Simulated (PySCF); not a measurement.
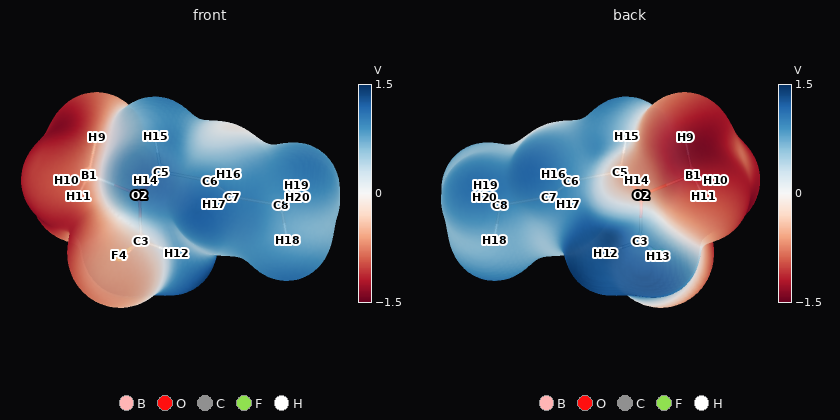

Figure 1: C5H12BFO (SMILES [BH3-][O+](CF)C/C=C/C). The electrostatic potential painted on the density surface at 0.002 e/bohr³, seen from the front and from behind; the colour scale runs from red (negative) to blue (positive).

Geometry: GFN2-xTB.

All numbers below come from PBE0/pcSseg-1, SCF density, gas phase, non-relativistic in PySCF.

Input file:

```
{"job": {"kind": "nmr", "xc": "PBE0", "basis": "pcSseg-1"}, "charge": 0, "multiplicity": 1}
B     -2.877777     0.935968    -0.158388
O     -1.351621     0.323920    -0.539057
C     -1.348584    -1.008396    -0.894033
F     -1.594790    -1.823260     0.175135
C     -0.342535     0.661731     0.431985
C      1.032738     0.475951    -0.128566
C      1.968765    -0.276673     0.428465
C      3.348522    -0.446010    -0.105766
H     -2.676179     2.100958    -0.084121
H     -3.201129     0.426217     0.861408
H     -3.526299     0.620339    -1.098890
H     -0.363943    -1.309299    -1.286380
H     -2.150290    -1.168712    -1.621354
H     -0.489039     0.068673     1.341292
H     -0.529635     1.713337     0.661371
H      1.231023     1.013360    -1.047068
H      1.753680    -0.809714     1.346243
H      3.547763    -1.498716    -0.302182
H      4.076446    -0.108236     0.630598
H      3.487737     0.119240    -1.023426
```

Command:

```sh
OMP_NUM_THREADS=1 python probes_run.py task.json out
```

**Where is the surface potential most negative and most positive?**

The most negative region (about −1.4 V) lies over H9, the most positive (about +1.4 V) over C3 and H12.

**What dipole moment does the calculation give?**

Its dipole moment is 5.76 D.

Cost: a run of the PBE0/pcSseg-1 NMR shielding calculation behind this (20 atoms in its input) needed 63 s on one thread of Intel Xeon, with a peak memory of 0.96 GiB. The host was shared with other jobs.
